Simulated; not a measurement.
This input was run:

```
crystal:
  lattice:
    - [4.264977, 0.126605, -0.040184]
    - [-2.022846, 3.866458, 0.024313]
    - [-0.046533, 0.005644, 4.883549]
  atoms:
    - { symbol: Sr, position: [0.994236, 0.019746, 0.994267] }
    - { symbol: Sn, position: [0.328373, 0.661418, 0.433176] }
    - { symbol: H, position: [0.656831, 0.33683, 0.929222] }
    - { symbol: Si, position: [0.678107, 0.331871, 0.594616] }
kpoints:
  mp_grid: { grid: [5, 5, 4], shift: [0.0, 0.0, 0.0] }
magnetization:
  spin_polarized: false
scf:
  occupations: { method: fermi_dirac }
  lower_state_search: "off"
  max_iter: 200
hamiltonian:
  pseudopotentials: { kind: paw }
  xc: pbe
basis:
  ecutwfc: 420
  fft_grid_basis: typed
output:
  forces: true
  stress: true
  eigenvalues: true
  bader: true
  populations: true
  elf: true
  write_potential: true
  volumetric_format: npy
  dos:
    e_range: [-12, 8]
    de: 0.05
    projected: { site_lists: { H: [H], Si: [Si], Sn: [Sn], Sr: [Sr] } }
checkpoint:
  read: saved_state
```

What will the density of states look like?

It is a metal. The density of states at the Fermi level is about 1.8 per eV and cell (mean within 0.25 eV), or 0.45 per atom. By projected weight, the states within 0.3 eV of the Fermi level are Si (50 %) and Sn (40 %); the projections cover about 75 % of the total there. The tallest peak in the window is at −2.4 eV; by projected weight it is Sn (65 %) and Si (25 %).

The structure was built from a prototype or by substitution, so it need not be a known phase. The atoms aren't at rest in this cell (largest force 0.7 eV/Å), so the relaxed material can differ.

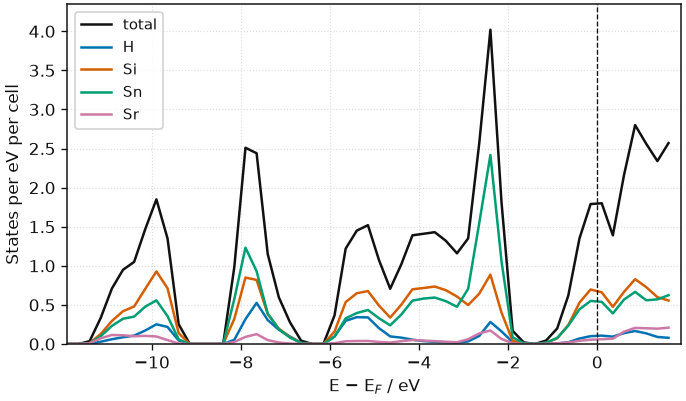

Density of states. Energies are counted from the Fermi level. The partial curves are projected on Löwdin-orthogonalised atomic shells; they sum to less than the total at higher energies, where shells without a projector contribute.

Simulated data, not a measurement (program: the program).

Time and hardware: the run behind this (4 atoms in its input) took 24 s of wall time on 2 threads (processor not recorded). The program was a development build.
